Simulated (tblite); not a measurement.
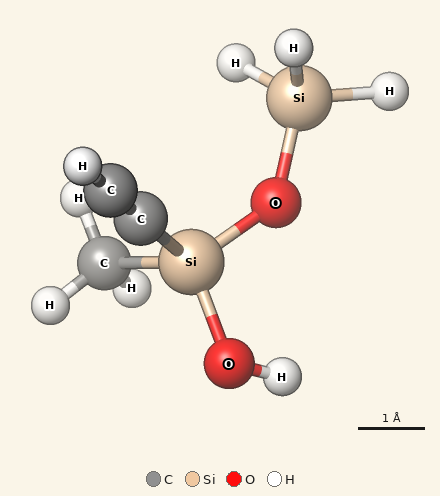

Fig. 1: The structure as given in the input (ball-and-stick view, seen at a tilt). Bond lengths as drawn: C–C 1.20 Å, C–H 1.07 to 1.10 Å, C–Si 1.88 to 1.89 Å, H–O 0.97 Å, H–Si 1.48 to 1.49 Å and O–Si 1.65 to 1.67 Å.

Geometry relaxation, with input and output: C3H8O2Si2 (part 1 of 2)

C3H8O2Si2, computed with GFN2-xTB geometry optimisation, gas phase (tblite 0.8.0).

It belongs to a series of runs on one base structure; here: constitutional isomer.

### Input
```
{"job": {"kind": "relax", "xc": "GFN2-xTB", "basis": "xTB"}, "charge": 0, "multiplicity": 1}
C      0.531600     2.540000     1.600800
C      0.073700     1.511400     1.177800
Si    -0.604400    -0.128900     0.543300
C     -1.748900     0.228700    -0.916800
O     -1.454300    -0.908400     1.756800
O      0.604800    -1.157700     0.092100
Si     1.953000    -1.133800    -0.877100
H      0.922400     3.464800     1.980200
H     -2.577700     0.856300    -0.601900
H     -1.213800     0.726200    -1.710600
H     -2.163900    -0.712400    -1.308200
H     -1.371600    -1.875100     1.736300
H      2.948900    -0.184400    -0.326900
H      2.541700    -2.499100    -0.926300
H      1.554300    -0.719600    -2.241300
```

The first line tells a small driver script what to run in tblite; the rest is the geometry in Å.

Run as:
```bash
OMP_NUM_THREADS=1 python <driver script> task.json out
```

### What the program printed
```
step      E/eV     max force
  0    -602.96317    1.218
  1    -603.01147    1.528
  2    -603.01878    2.097
  3    -603.05696    0.562
  4    -603.07092    0.409
  5    -603.08474    0.337
  6    -603.09096    0.273
  7    -603.10160    0.242
  8    -603.10853    0.315
  9    -603.11233    0.151
 10    -603.11411    0.092
 11    -603.11561    0.113
 12    -603.11719    0.134
 13    -603.11874    0.108
 14    -603.11985    0.106
 15    -603.12069    0.075
 16    -603.12156    0.085
 17    -603.12247    0.078
 18    -603.12318    0.064
 19    -603.12361    0.054
 20    -603.12393    0.053
 21    -603.12431    0.055
 22    -603.12481    0.066
 23    -603.12529    0.051
 24    -603.12562    0.044
 25    -603.12584    0.037
 26    -603.12606    0.045
 27    -603.12639    0.050
 28    -603.12685    0.065
 29    -603.12741    0.071
 30    -603.12796    0.056
 31    -603.12836    0.051
 32    -603.12861    0.037
 33    -603.12882    0.047
 34    -603.12913    0.060
 35    -603.12963    0.100
 36    -603.13034    0.115
 37    -603.13109    0.085
 38    -603.13177    0.061
 39    -603.13242    0.082
 40    -603.13321    0.123
 41    -603.13406    0.123
 42    -603.13452    0.131
 43    -603.13506    0.097
 44    -603.13541    0.054
 45    -603.13583    0.047
 46    -603.13656    0.068
 47    -603.13730    0.072
 48    -603.13776    0.057
 49    -603.13802    0.076
 50    -603.13847    0.067
 51    -603.13938    0.089
 52    -603.14063    0.101
 53    -603.14166    0.086
 54    -603.14172    0.338
 55    -603.14320    0.107
 56    -603.14422    0.099
 57    -603.14579    0.694
 58    -603.14978    0.091
 59    -603.15228    0.064
 60    -603.13992    1.262
 61    -603.15518    0.047
 62    -603.15644    0.071
 63    -603.15656    0.503
 64    -603.15819    0.117
 65    -603.15860    0.132
 66    -603.15936    0.197
 67    -603.15974    0.124
 68    -603.16029    0.035
 69    -603.16060    0.032
 70    -603.16117    0.033
 71    -603.16153    0.045
 72    -603.16177    0.040
 73    -603.16189    0.031
 74    -603.16199    0.053
 75    -603.16213    0.073
 76    -603.16235    0.078
 77    -603.16248    0.053
 78    -603.16258    0.023
 79    -603.16264    0.022
 80    -603.16271    0.037
 81    -603.16279    0.046
 82    -603.16293    0.053
 83    -603.16313    0.044
 84    -603.16342    0.059
 85    -603.16369    0.043
 86    -603.16393    0.034
 87    -603.16406    0.031
 88    -603.16416    0.033
 89    -603.16427    0.043
 90    -603.16441    0.041
 91    -603.16450    0.022
 92    -603.16454    0.015
 93    -603.16456    0.012
 94    -603.16459    0.013
 95    -603.16462    0.013
 96    -603.16465    0.012
 97    -603.16468    0.014
 98    -603.16471    0.017
 99    -603.16473    0.023
100    -603.16477    0.021
101    -603.16480    0.011
102    -603.16481    0.007
```

### Trajectory as extended XYZ (Å, eV, eV/Å), 15 of the 103 frames kept, from step=0 to step=102
```
15
Properties=species:S:1:pos:R:3:forces:R:3 step=0 energy=-602.96317
C     0.5316    2.5400    1.6008    0.1620   0.4340   0.1910
C     0.0737    1.5114    1.1778   -0.0780  -0.5300  -0.0100
Si   -0.6044   -0.1289    0.5433   -0.2210  -0.1120   0.9000
C    -1.7489    0.2287   -0.9168   -0.1850  -0.4660   0.0740
O    -1.4543   -0.9084    1.7568    0.8090  -0.1980  -0.8890
O     0.6048   -1.1577    0.0921    0.6760   0.2950  -0.5020
Si    1.9530   -1.1338   -0.8771   -0.1690  -0.0390   0.1880
H     0.9224    3.4648    1.9802   -0.2690  -0.6250  -0.2880
H    -2.5777    0.8563   -0.6019    0.0350  -0.0290  -0.1030
H    -1.2138    0.7262   -1.7106   -0.0180   0.0850  -0.1970
H    -2.1639   -0.7124   -1.3082    0.1110   0.4130   0.0430
H    -1.3716   -1.8751    1.7363   -0.0940   0.6820   0.1510
H     2.9489   -0.1844   -0.3269   -0.3430  -0.1940  -0.0610
H     2.5417   -2.4991   -0.9263   -0.4200   0.3480   0.1930
H     1.5543   -0.7196   -2.2413    0.0040  -0.0640   0.3090
15
Properties=species:S:1:pos:R:3:forces:R:3 step=7 energy=-603.10160
C     0.5170    2.5101    1.5959    0.1020   0.1970   0.0970
C     0.0836    1.4602    1.2117   -0.0670  -0.1800  -0.0310
Si   -0.5846   -0.1272    0.5341   -0.1310  -0.0620   0.1200
C    -1.7417    0.2221   -0.9142   -0.0540   0.0250  -0.1140
O    -1.3791   -0.9041    1.7193    0.0150  -0.0060   0.1060
O     0.6475   -1.0901    0.0632   -0.0050  -0.1000   0.0130
Si    1.9570   -1.1185   -0.8842    0.1160   0.0210  -0.0610
H     0.9018    3.4220    1.9526   -0.0040   0.0150   0.0010
H    -2.5713    0.8502   -0.6118   -0.0300   0.0480   0.0400
H    -1.2248    0.7257   -1.7206    0.0390   0.0640  -0.1040
H    -2.1608   -0.6942   -1.3154   -0.0220  -0.0870  -0.0470
H    -1.3761   -1.8561    1.7658    0.0350   0.0000   0.0170
H     2.9182   -0.1880   -0.3203    0.1360   0.1330   0.0440
H     2.4624   -2.4837   -0.8765   -0.1070  -0.1290   0.1020
H     1.5467   -0.7203   -2.2215   -0.0230   0.0590  -0.1830
15
Properties=species:S:1:pos:R:3:forces:R:3 step=15 energy=-603.12069
C     0.5190    2.4980    1.6046    0.0090   0.0470   0.0180
C     0.0788    1.4461    1.2280   -0.0300  -0.0360  -0.0250
Si   -0.5915   -0.1386    0.5381   -0.0570   0.0390  -0.0270
C    -1.7422    0.2197   -0.9272   -0.0360   0.0170  -0.0240
O    -1.3549   -0.9082    1.7504    0.0360   0.0010  -0.0290
O     0.6490   -1.0830    0.0434   -0.0350   0.0290   0.0200
Si    1.9696   -1.1012   -0.8950   -0.0200  -0.0240   0.0140
H     0.8977    3.4175    1.9493    0.0070  -0.0130   0.0150
H    -2.5690    0.8517   -0.6206   -0.0310   0.0070   0.0320
H    -1.2317    0.7314   -1.7369    0.0700   0.0000   0.0280
H    -2.1655   -0.6921   -1.3395    0.0040  -0.0400   0.0130
H    -1.3627   -1.8606    1.7863    0.0150  -0.0100   0.0180
H     2.9410   -0.1671   -0.3320    0.0150  -0.0030  -0.0260
H     2.3914   -2.4960   -0.8255    0.0110  -0.0250   0.0100
H     1.5666   -0.7095   -2.2452    0.0440   0.0130  -0.0370
15
Properties=species:S:1:pos:R:3:forces:R:3 step=22 energy=-603.12481
C     0.5146    2.4985    1.6093   -0.0090  -0.0080   0.0010
C     0.0650    1.4532    1.2247   -0.0040   0.0150   0.0120
Si   -0.6043   -0.1314    0.5385   -0.0550  -0.0220  -0.0300
C    -1.7531    0.2208   -0.9299    0.0060  -0.0120   0.0220
O    -1.3454   -0.9120    1.7576    0.0120  -0.0020  -0.0240
O     0.6393   -1.0652    0.0313    0.0040   0.0220  -0.0070
Si    1.9658   -1.1051   -0.8972    0.0030  -0.0080   0.0020
H     0.9025    3.4106    1.9603    0.0130   0.0240   0.0210
H    -2.5838    0.8525   -0.6270    0.0250  -0.0270  -0.0390
H    -1.2172    0.7314   -1.7260   -0.0520  -0.0150   0.0270
H    -2.1668   -0.6964   -1.3456    0.0200   0.0530   0.0180
H    -1.3445   -1.8648    1.7985    0.0220   0.0180   0.0020
H     2.9494   -0.1727   -0.3537    0.0160  -0.0030   0.0260
H     2.3716   -2.5037   -0.8052    0.0050  -0.0150  -0.0030
H     1.6024   -0.7079   -2.2576   -0.0070  -0.0210  -0.0280
15
Properties=species:S:1:pos:R:3:forces:R:3 step=29 energy=-603.12741
C     0.5087    2.5042    1.6208   -0.0110  -0.0280   0.0020
C     0.0461    1.4670    1.2293    0.0230   0.0330   0.0170
Si   -0.6146   -0.1186    0.5361    0.0070  -0.0290  -0.0200
C    -1.7643    0.2226   -0.9288   -0.0170   0.0140  -0.0340
O    -1.3398   -0.9147    1.7528   -0.0160  -0.0060   0.0170
O     0.6360   -1.0347    0.0135    0.0360   0.0010  -0.0170
Si    1.9701   -1.1097   -0.9025    0.0140  -0.0080  -0.0120
H     0.9084    3.4079    1.9809   -0.0010   0.0230   0.0130
H    -2.6018    0.8498   -0.6434   -0.0240  -0.0050   0.0350
H    -1.2295    0.7360   -1.7210    0.0080   0.0130  -0.0410
H    -2.1660   -0.6963   -1.3476   -0.0040  -0.0060   0.0050
H    -1.3079   -1.8657    1.8105    0.0270   0.0130  -0.0110
H     2.9642   -0.1894   -0.3476   -0.0360  -0.0380  -0.0250
H     2.3613   -2.5156   -0.7959   -0.0210   0.0430   0.0040
H     1.6247   -0.7348   -2.2790    0.0160  -0.0190   0.0660
15
Properties=species:S:1:pos:R:3:forces:R:3 step=36 energy=-603.13034
C     0.5023    2.5097    1.6474   -0.0150  -0.0130  -0.0170
C     0.0330    1.4823    1.2363    0.0180   0.0270  -0.0110
Si   -0.6255   -0.1003    0.5225    0.0910   0.0630   0.0330
C    -1.7804    0.2319   -0.9408   -0.0150  -0.0190   0.0170
O    -1.3351   -0.9139    1.7389   -0.0130  -0.0230  -0.0370
O     0.6365   -0.9961   -0.0067   -0.0030  -0.0310   0.0100
Si    1.9769   -1.1233   -0.9038   -0.0120   0.0100  -0.0010
H     0.9052    3.4112    2.0153   -0.0300  -0.0490  -0.0010
H    -2.6299    0.8360   -0.6428   -0.0100   0.0500  -0.0020
H    -1.2604    0.7494   -1.7412   -0.0170   0.0290   0.0200
H    -2.1699   -0.6944   -1.3517   -0.0140  -0.0570  -0.0280
H    -1.2334   -1.8589    1.8176    0.0140   0.0240   0.0000
H     2.9815   -0.2202   -0.3500    0.0160   0.0090  -0.0020
H     2.3366   -2.5319   -0.7743   -0.0030  -0.0350   0.0220
H     1.6580   -0.7734   -2.2887   -0.0060   0.0140  -0.0030
15
Properties=species:S:1:pos:R:3:forces:R:3 step=44 energy=-603.13541
C     0.4868    2.5233    1.6835   -0.0070  -0.0120  -0.0220
C     0.0294    1.5096    1.2281    0.0120   0.0070  -0.0320
Si   -0.6232   -0.0652    0.4917    0.0110   0.0010   0.0130
C    -1.8129    0.2412   -0.9510    0.0150   0.0220   0.0060
O    -1.3404   -0.9157    1.6797   -0.0140  -0.0510  -0.0100
O     0.6439   -0.9605   -0.0255    0.0010  -0.0040  -0.0160
Si    1.9889   -1.1560   -0.9015   -0.0070   0.0170   0.0020
H     0.8833    3.4121    2.0853   -0.0210  -0.0180   0.0030
H    -2.6718    0.8243   -0.6345   -0.0110  -0.0260   0.0170
H    -1.3317    0.7834   -1.7586    0.0280   0.0040  -0.0060
H    -2.1781   -0.6992   -1.3575   -0.0110   0.0320   0.0070
H    -1.0938   -1.8264    1.8206   -0.0030   0.0330   0.0320
H     3.0142   -0.2685   -0.3597    0.0220  -0.0020   0.0120
H     2.2992   -2.5736   -0.7261   -0.0030   0.0060   0.0040
H     1.7018   -0.8209   -2.2966   -0.0130  -0.0080  -0.0100
15
Properties=species:S:1:pos:R:3:forces:R:3 step=51 energy=-603.13938
C     0.4707    2.5271    1.6945    0.0030   0.0030   0.0190
C     0.0317    1.5244    1.2004   -0.0230  -0.0540   0.0110
Si   -0.6229   -0.0510    0.4700   -0.0580  -0.0580  -0.0340
C    -1.8327    0.2552   -0.9534    0.0010   0.0280  -0.0180
O    -1.3541   -0.9398    1.6214    0.0050  -0.0440   0.0180
O     0.6500   -0.9319   -0.0504    0.0200   0.0050  -0.0030
Si    2.0003   -1.1711   -0.9042   -0.0040  -0.0260   0.0190
H     0.8522    3.4018    2.1353    0.0120   0.0530  -0.0060
H    -2.7005    0.8169   -0.6194    0.0340  -0.0330  -0.0030
H    -1.3659    0.8159   -1.7581   -0.0130  -0.0090   0.0060
H    -2.1846   -0.6888   -1.3646    0.0000   0.0600   0.0010
H    -0.9925   -1.7898    1.8622   -0.0040   0.0690   0.0300
H     3.0480   -0.3090   -0.3621    0.0000   0.0070  -0.0010
H     2.2670   -2.5921   -0.6870    0.0220  -0.0020  -0.0210
H     1.7287   -0.8597   -2.3066    0.0050   0.0020  -0.0200
```

Run time: the GFN2-xTB geometry optimisation behind this (15 atoms in its input) took 1.2 s on one thread of Arm Neoverse N1, with a peak memory of 0.18 GiB. The host was shared with other jobs.
